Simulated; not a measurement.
# IrO: a scan of the volume, part 2 of 2

Aim, for IrO: follow the energy without spin against volume.

DFT r2SCAN, scalar-relativistic, plane waves, PAW.

## Step 7: V/V0 = 1.04, start: no spin polarisation

File input.yaml:

```yaml
crystal:
  lattice:
    - [2.8224573257, 0.0, 0.0]
    - [0.0, 2.8224573257, 0.0]
    - [0.0, 0.0, 2.8224573257]
  atoms:
    - { symbol: Ir, position: [0.0, 0.0, 0.0] }
    - { symbol: O, position: [0.5, 0.5, 0.5] }
basis:
  ecutwfc: 500
kpoints:
  mp_grid: { grid: [16, 16, 16] }
hamiltonian:
  xc: r2scan
scf:
  occupations: { method: gaussian, width: 0.1 }
output:
  forces: true
  stress: true
  eigenvalues: true
```

Command:

```sh
> dft run input.yaml --threads 1 --pin off --max-ram 2560MiB --backend cpu --events-out ev --progress --plain --runs-dir out
```

The log of the run:

```text
[... 35 lines left out ...]
SCF 1 converged in 7 iterations: F = -12512.466401 eV  dr2 = 4.60e-9
SCF converged after 7 iterations
Free energy (F): -12512.466401 eV
Harris-Foulkes:  -12512.466401 eV  (|F-HF|=1.11e-9)
Internal energy: -12512.454032 eV  (E = F + TS)
E sigma→0 (E₀):  -12512.460217 eV
Entropy (-TS):   -0.012369 eV (-6.184 meV/atom)
Fermi energy:    18.410813 eV
--- Per-component energies (eV) ---
  E_band       = -159.509139
  E_kinetic    = 796.336614
  E_local      = -1459.162386  (includes V_loc(G=0)·N_el)
  E_nonlocal   = 123.398577
  E_hartree    = 531.194440
  E_xc         = -325.648592
  E_vxc        = -434.131746  (∫ρ·V_xc dr)
  E_paw        = -9408.664125  (= ΣΔE_a)
  E_vpaw       = -275.287704  (= ΣTr[D̂ρ^β])
  E_aug_tail   = 0.001085  (compensation charges beyond the density's cutoff)
  E_vtau       = 26.949631  (kinetic-family band-sum trace: ∫τ·v_τ [+ j·A + Jᵃ·Aᵃ] dr)
  E_ewald      = -2769.560811
  E_core_change = -0.348834  (= ΣΔE_core)
  E_smearing   = -0.012369  (= −TS)
  E_closure    = 0.000000  (closes the sum)
  Σ components = -12512.466401   (vs F -12512.466401, Δ=0.00e0)
--- Forces (eV/Å), atoms counted from 1 ---
  atom   1  Ir    -0.00000000    -0.00000000     0.00000000
  atom   2  O      0.00000000     0.00000000     0.00000000
  max |Σ_I F_I| component: 9.99e-30 eV/Å
--- Stress (GPa, compression-positive) ---
       -9.836495      -0.000000      -0.000000
        0.000000      -9.836495       0.000000
        0.000000       0.000000      -9.836495
  P = ⅓ Tr σ = -9.8365 GPa (-98.365 kbar)
--- Band table (eV; the first three rows and the last of 165) ---
  k-point 0: bands = ["-75.8244", "-31.9864", "-31.9864", "-31.9864", "-3.0837", "13.2199", "13.2199", "14.4948", "14.4948", "14.4948", "16.2408", "18.1788", "18.1788", "18.1788", "36.8160", "36.8160"]
  k-point 1: bands = ["-75.8238", "-31.9981", "-31.9855", "-31.9855", "-3.0504", "13.0773", "13.2396", "14.3311", "14.4284", "14.4284", "16.6804", "18.1871", "18.2311", "18.2311", "36.0022", "36.4499"]
  k-point 2: bands = ["-75.8222", "-32.0313", "-31.9828", "-31.9828", "-2.9546", "12.4863", "13.2962", "14.2483", "14.2483", "14.4724", "17.5285", "18.2107", "18.3727", "18.3727", "34.8160", "35.5881"]
  k-point 164: bands = ["-75.7817", "-32.2217", "-32.2217", "-32.2217", "-1.2792", "10.1847", "10.1847", "10.1847", "19.7902", "19.7902", "19.8135", "19.8135", "19.8135", "25.6078", "25.6078", "25.6078"]
```

Wall time 4.3 s (1 thread of Oxide Virtual Turin-like (Zen 5), shared host); peak memory 0.45 GiB.

Read-out: -6256.2301 eV/atom at zero smearing, pressure -9.84 GPa and no gap on the mesh.

## Step 8: V/V0 = 1.1, start: no spin polarisation

Changes to input.yaml since step 7:

```diff
@@ -2,5 +2,5 @@
   lattice:
-    - [2.8224573257, 0.0, 0.0]
-    - [0.0, 2.8224573257, 0.0]
-    - [0.0, 0.0, 2.8224573257]
+    - [2.8757237638, 0.0, 0.0]
+    - [0.0, 2.8757237638, 0.0]
+    - [0.0, 0.0, 2.8757237638]
   atoms:
```

Command:

```sh
> dft run input.yaml --threads 1 --pin off --max-ram 2560MiB --backend cpu --events-out ev --progress --plain --runs-dir out
```

The log of the run:

```text
Warning: RAYON_NUM_THREADS=1 ignored (pool sized by the plan → 1); use --threads N
[... 10 set-up lines as earlier in the session ...]
Crystal: 2 atoms, lattice volume = 23.782 Å³
Basis set: ecut = 500 eV, 619 PW (Γ), exchange–correlation on 96×96×96 points (64 copies of the dense FFT grid, shifted against one another)
Bands: 16, of which v1, the nominal top of the filled ones, is band 12 counted from 1 (11 counted from 0)
[... 1 set-up line as earlier in the session ...]
Space group: Pm-3m (ITA 221), of the structure as read, at distance tolerance 2.9e-5 Å
k-points: 165 of 4096
[... 10 set-up lines as earlier in the session ...]
SCF iter   1: F=—  HF=-12512.301413 eV  |F-HF|=—  |Δ(HF+E_count)|=         —  Δρ=1.58e-2  dr2=4.30e-2  dr2_τ=3.32e-2  ethr=1.77e-3  ⟨swp⟩=5.0  Hψ=11832  notcnv=0
preconditioner: auto → none  [metal: Δε(μ)=0.009 eV  Ē_g=12.070 eV  σ=0.100 eV  W_gap=0.05  n_scr=6 (ndim 8)  ℏωp=29.5 eV  f_vac=0.000  D(μ)=2.57/eV (n_scr^D=32)  sad-step TF]
SCF iter   2: F=—  HF=-12512.340428 eV  |F-HF|=—  |Δ(HF+E_count)|=   3.90e-2  Δρ=9.77e-3  dr2=1.96e-2  dr2_τ=3.15e-3  ethr=1.87e-4  ⟨swp⟩=2.1  Hψ=4615  notcnv=0  defer=48
SCF iter   3: F=—  HF=-12512.343008 eV  |F-HF|=—  |Δ(HF+E_count)|=   2.58e-3  Δρ=1.12e-2  dr2=2.81e-2  dr2_τ=3.60e-3  ethr=8.51e-5  ⟨swp⟩=2.0  Hψ=4476  notcnv=0  defer=48
SCF iter   4: F=—  HF=-12512.339454 eV  |F-HF|=—  |Δ(HF+E_count)|=   3.55e-3  Δρ=1.62e-3  dr2=3.24e-4  dr2_τ=4.36e-5  ethr=8.51e-5  ⟨swp⟩=1.0  Hψ=2627  notcnv=0  defer=48
SCF iter   5: F=—  HF=-12512.339538 eV  |F-HF|=—  |Δ(HF+E_count)|=   8.39e-5  Δρ=1.07e-3  dr2=2.64e-4  dr2_τ=1.76e-5  ethr=1.41e-6  ⟨swp⟩=2.1  Hψ=4118  notcnv=0  defer=48
SCF iter   6: F=—  HF=-12512.339514 eV  |F-HF|=—  |Δ(HF+E_count)|=   2.47e-5  Δρ=5.27e-4  dr2=6.60e-5  dr2_τ=1.82e-6  ethr=1.15e-6  ⟨swp⟩=1.0  Hψ=2592  notcnv=0  defer=48
SCF iter   7: F=—  HF=-12512.339510 eV  |F-HF|=—  |Δ(HF+E_count)|=   3.66e-6  Δρ=1.55e-4  dr2=5.45e-6  dr2_τ=1.66e-7  ethr=2.87e-7  ⟨swp⟩=1.0  Hψ=2600  notcnv=0  defer=48
SCF iter   8: F=-12512.339509 eV  HF=-12512.339509 eV  |F-HF|=5.38e-8  |Δ(HF+E_count)|=   5.48e-7  Δρ=1.82e-5  dr2=7.75e-8  dr2_τ=1.90e-9  ethr=4.35e-10  ⟨swp⟩=4.3  Hψ=11693  notcnv=0
SCF 1 converged in 8 iterations: F = -12512.339509 eV  dr2 = 7.75e-8
SCF converged after 8 iterations
Free energy (F): -12512.339509 eV
Harris-Foulkes:  -12512.339509 eV  (|F-HF|=5.38e-8)
Internal energy: -12512.326245 eV  (E = F + TS)
E sigma→0 (E₀):  -12512.332877 eV
Entropy (-TS):   -0.013264 eV (-6.632 meV/atom)
Fermi energy:    16.964675 eV
--- Per-component energies (eV) ---
  E_band       = -186.980521
  E_kinetic    = 793.328311
  E_local      = -1531.763761  (includes V_loc(G=0)·N_el)
  E_nonlocal   = 123.225137
  E_hartree    = 554.371494
  E_xc         = -324.518708
  E_vxc        = -432.543701  (∫ρ·V_xc dr)
  E_paw        = -9408.360276  (= ΣΔE_a)
  E_vpaw       = -274.901837  (= ΣTr[D̂ρ^β])
  E_aug_tail   = 0.001199  (compensation charges beyond the density's cutoff)
  E_vtau       = 26.933356  (kinetic-family band-sum trace: ∫τ·v_τ [+ j·A + Jᵃ·Aᵃ] dr)
  E_ewald      = -2718.260807
  E_core_change = -0.348834  (= ΣΔE_core)
  E_smearing   = -0.013264  (= −TS)
  E_closure    = 0.000000  (closes the sum)
  Σ components = -12512.339509   (vs F -12512.339509, Δ=0.00e0)
--- Forces (eV/Å), atoms counted from 1 ---
  atom   1  Ir    -0.00000000     0.00000000     0.00000000
  atom   2  O      0.00000000    -0.00000000     0.00000000
  max |Σ_I F_I| component: 1.13e-29 eV/Å
--- Stress (GPa, compression-positive) ---
      -20.854393       0.000000       0.000000
        0.000000     -20.854393       0.000000
        0.000000       0.000000     -20.854393
  P = ⅓ Tr σ = -20.8544 GPa (-208.544 kbar)
--- Band table (eV; the first three rows and the last of 165) ---
  k-point 0: bands = ["-77.1534", "-33.3232", "-33.3232", "-33.3232", "-3.9677", "12.2156", "12.2156", "13.3742", "13.3742", "13.3742", "14.7139", "16.7435", "16.7435", "16.7435", "35.0272", "35.0272"]
  k-point 1: bands = ["-77.1530", "-33.3326", "-33.3225", "-33.3225", "-3.9389", "12.0695", "12.2334", "13.1796", "13.3124", "13.3124", "15.1811", "16.7508", "16.7928", "16.7928", "34.0377", "34.7157"]
  k-point 2: bands = ["-77.1518", "-33.3593", "-33.3203", "-33.3203", "-3.8557", "11.4730", "12.2846", "13.1449", "13.1449", "13.3160", "16.0192", "16.7717", "16.9261", "16.9261", "32.8025", "33.9613"]
  k-point 164: bands = ["-77.1211", "-33.5149", "-33.5149", "-33.5149", "-2.3884", "9.3809", "9.3809", "9.3809", "18.1944", "18.1944", "18.2586", "18.2586", "18.2586", "24.0526", "24.0526", "24.0526"]
```

Run time: 6.6 s. Hardware: 1 thread of Oxide Virtual Turin-like (Zen 5), shared host; peak memory 0.45 GiB.

This run gives -6256.1664 eV/atom at zero smearing, pressure -20.85 GPa and no gap on the mesh.

## Step 9: V/V0 = 1.18, start: no spin polarisation

Changes to input.yaml since step 8:

```diff
@@ -2,5 +2,5 @@
   lattice:
-    - [2.8757237638, 0.0, 0.0]
-    - [0.0, 2.8757237638, 0.0]
-    - [0.0, 0.0, 2.8757237638]
+    - [2.9438133716, 0.0, 0.0]
+    - [0.0, 2.9438133716, 0.0]
+    - [0.0, 0.0, 2.9438133716]
   atoms:
@@ -20 +20,5 @@
   eigenvalues: true
+  write_density: true
+  write_potential: true
+  elf: true
+  volumetric_format: npy
```

Command:

```sh
> dft run input.yaml --threads 1 --pin off --max-ram 2560MiB --backend cpu --events-out ev --progress --plain --runs-dir out
```

The log of the run:

```text
Warning: RAYON_NUM_THREADS=1 ignored (pool sized by the plan → 1); use --threads N
[... 10 set-up lines as earlier in the session ...]
Crystal: 2 atoms, lattice volume = 25.511 Å³
Basis set: ecut = 500 eV, 619 PW (Γ), exchange–correlation on 96×96×96 points (64 copies of the dense FFT grid, shifted against one another)
Bands: 16, of which v1, the nominal top of the filled ones, is band 12 counted from 1 (11 counted from 0)
[... 2 set-up lines as earlier in the session ...]
k-points: 165 of 4096
[... 10 set-up lines as earlier in the session ...]
SCF iter   1: F=—  HF=-12512.029712 eV  |F-HF|=—  |Δ(HF+E_count)|=         —  Δρ=1.42e-2  dr2=3.62e-2  dr2_τ=2.65e-2  ethr=1.77e-3  ⟨swp⟩=5.0  Hψ=11618  notcnv=0
preconditioner: auto → none  [metal: Δε(μ)=0.003 eV  Ē_g=11.409 eV  σ=0.100 eV  W_gap=0.02  n_scr=6 (ndim 8)  ℏωp=28.5 eV  f_vac=0.000  D(μ)=2.86/eV (n_scr^D=32)  sad-step TF]
SCF iter   2: F=—  HF=-12512.058292 eV  |F-HF|=—  |Δ(HF+E_count)|=   2.86e-2  Δρ=8.81e-3  dr2=1.68e-2  dr2_τ=1.89e-3  ethr=1.57e-4  ⟨swp⟩=2.4  Hψ=4982  notcnv=0  defer=43
SCF iter   3: F=—  HF=-12512.063894 eV  |F-HF|=—  |Δ(HF+E_count)|=   5.60e-3  Δρ=1.31e-2  dr2=4.37e-2  dr2_τ=4.49e-3  ethr=7.31e-5  ⟨swp⟩=2.0  Hψ=4499  notcnv=0  defer=43  recentre
SCF iter   4: F=—  HF=-12512.057814 eV  |F-HF|=—  |Δ(HF+E_count)|=   6.08e-3  Δρ=2.54e-3  dr2=8.79e-4  dr2_τ=8.00e-5  ethr=7.31e-5  ⟨swp⟩=2.0  Hψ=3911  notcnv=0  defer=43
SCF iter   5: F=—  HF=-12512.058040 eV  |F-HF|=—  |Δ(HF+E_count)|=   2.26e-4  Δρ=3.65e-4  dr2=2.98e-5  dr2_τ=3.18e-6  ethr=3.82e-6  ⟨swp⟩=2.7  Hψ=4475  notcnv=0  defer=43
SCF iter   6: F=—  HF=-12512.058038 eV  |F-HF|=—  |Δ(HF+E_count)|=   1.60e-6  Δρ=6.17e-5  dr2=7.09e-7  dr2_τ=1.21e-7  ethr=1.30e-7  ⟨swp⟩=2.0  Hψ=3527  notcnv=0  defer=43
SCF iter   7: F=-12512.058039 eV  HF=-12512.058039 eV  |F-HF|=1.97e-9  |Δ(HF+E_count)|=   1.34e-7  Δρ=8.61e-6  dr2=9.51e-9  dr2_τ=1.13e-9  ethr=4.35e-10  ⟨swp⟩=9.2  Hψ=17001  notcnv=0
SCF 1 converged in 7 iterations: F = -12512.058039 eV  dr2 = 9.51e-9
SCF converged after 7 iterations
Free energy (F): -12512.058039 eV
Harris-Foulkes:  -12512.058039 eV  (|F-HF|=1.97e-9)
Internal energy: -12512.043532 eV  (E = F + TS)
E sigma→0 (E₀):  -12512.050785 eV
Entropy (-TS):   -0.014506 eV (-7.253 meV/atom)
Fermi energy:    15.264520 eV
--- Per-component energies (eV) ---
  E_band       = -219.377573
  E_kinetic    = 790.139296
  E_local      = -1622.254337  (includes V_loc(G=0)·N_el)
  E_nonlocal   = 123.115863
  E_hartree    = 583.975667
  E_xc         = -323.209064
  E_vxc        = -430.715996  (∫ρ·V_xc dr)
  E_paw        = -9408.074880  (= ΣΔE_a)
  E_vpaw       = -274.537381  (= ΣTr[D̂ρ^β])
  E_aug_tail   = 0.000926  (compensation charges beyond the density's cutoff)
  E_vtau       = 26.926104  (kinetic-family band-sum trace: ∫τ·v_τ [+ j·A + Jᵃ·Aᵃ] dr)
  E_ewald      = -2655.388169
  E_core_change = -0.348834  (= ΣΔE_core)
  E_smearing   = -0.014506  (= −TS)
  E_closure    = 0.000000  (closes the sum)
  Σ components = -12512.058039   (vs F -12512.058039, Δ=0.00e0)
--- Forces (eV/Å), atoms counted from 1 ---
  atom   1  Ir     0.00000000     0.00000000     0.00000000
  atom   2  O      0.00000000    -0.00000000    -0.00000000
  max |Σ_I F_I| component: 6.05e-30 eV/Å
--- Stress (GPa, compression-positive) ---
      -30.490955      -0.000000      -0.000000
        0.000000     -30.490955       0.000000
        0.000000       0.000000     -30.490955
  P = ⅓ Tr σ = -30.4910 GPa (-304.910 kbar)
--- Band table (eV; the first three rows and the last of 165) ---
  k-point 0: bands = ["-78.7161", "-34.8946", "-34.8946", "-34.8946", "-5.0276", "11.0213", "11.0213", "12.0521", "12.0521", "12.0521", "12.9569", "15.0549", "15.0549", "15.0549", "32.6752", "32.6752"]
  k-point 1: bands = ["-78.7158", "-34.9018", "-34.8941", "-34.8941", "-5.0037", "10.8709", "11.0370", "11.8131", "11.9954", "11.9954", "13.4647", "15.0612", "15.1008", "15.1008", "31.6825", "32.6375"]
  k-point 2: bands = ["-78.7150", "-34.9221", "-34.8925", "-34.8925", "-4.9345", "10.2712", "11.0820", "11.8421", "11.8421", "11.9501", "14.2815", "15.0791", "15.2245", "15.2245", "30.4132", "32.0065"]
  k-point 164: bands = ["-78.6935", "-35.0421", "-35.0421", "-35.0421", "-3.7006", "8.4250", "8.4250", "8.4250", "16.3249", "16.3249", "16.4333", "16.4333", "16.4333", "22.2349", "22.2349", "22.2349"]
```

Wall time 8 s (1 thread of Oxide Virtual Turin-like (Zen 5), shared host); peak memory 0.46 GiB.

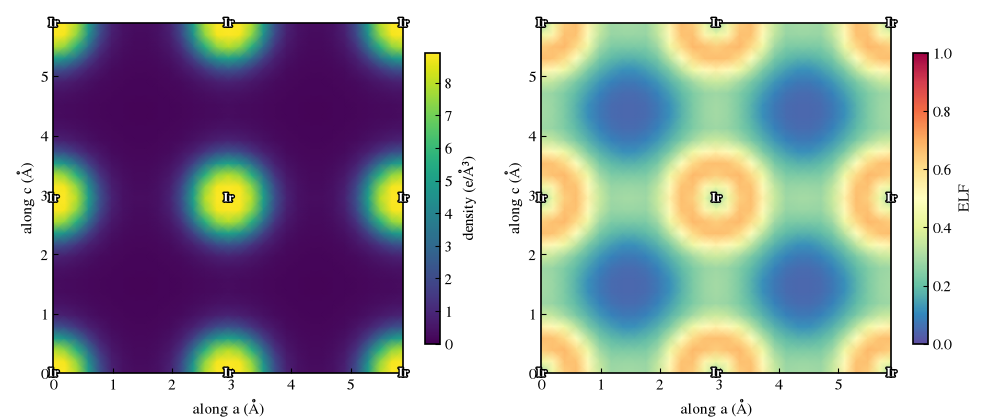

Density (left) and ELF (right) in a lattice plane of the grid's cell (edges 2.94 and 2.94 Å, at 0.000 of the third edge), which holds Ir. Only atoms in the plane are labelled. Both are smooth fields of the valence electrons: close to the nuclei they are not physical.

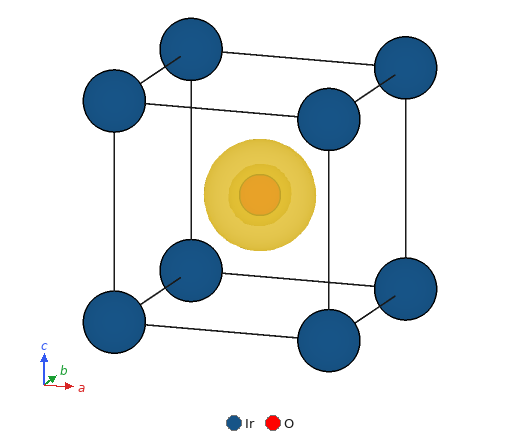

Surface of ELF = 0.76, drawn in one cell.

Outside the cores ELF peaks at 0.82 in the shell around O, 0.6 Å from O.

Result: -6256.0254 eV/atom at zero smearing, pressure -30.49 GPa and no gap on the mesh.

## Step 10: The sweep of the volume side by side

The cell is scaled evenly at fixed fractional positions; V0 is the volume of the base cell. Start: no spin polarisation.

| V/V0 | energy above the lowest (meV/atom) | pressure (GPa) |
| --- | --- | --- |
| 0.80 | 569 | 104.3 |
| 0.86 | 243 | 59.6 |
| 0.92 | 69.7 | 28.1 |
| 0.96 | 16.0 | 12.4 |
| 1.00 | 0.00 | 0.0 |
| 1.04 | 13.9 | -9.8 |
| 1.10 | 77.6 | -20.9 |
| 1.18 | 219 | -30.5 |

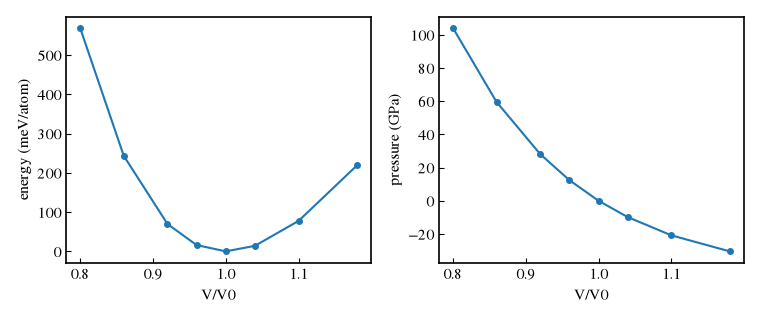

Energy above the lowest point and pressure against volume.

## Step 11: Outcome

What follows sums up all 2 parts.

| quantity | value |
| --- | --- |
| lowest point, start “no spin polarisation” | V/V0 = 1.00 |

**Reading.** For the start “no spin polarisation” the lowest point lies at V/V0 = 1.00. The pressure passes through zero near V/V0 = 1.000, about 10.81 Å³/atom. The runs treat Ir without spin-orbit coupling. Spin polarisation is off in the runs that give these values; a magnetic solution could lie lower.
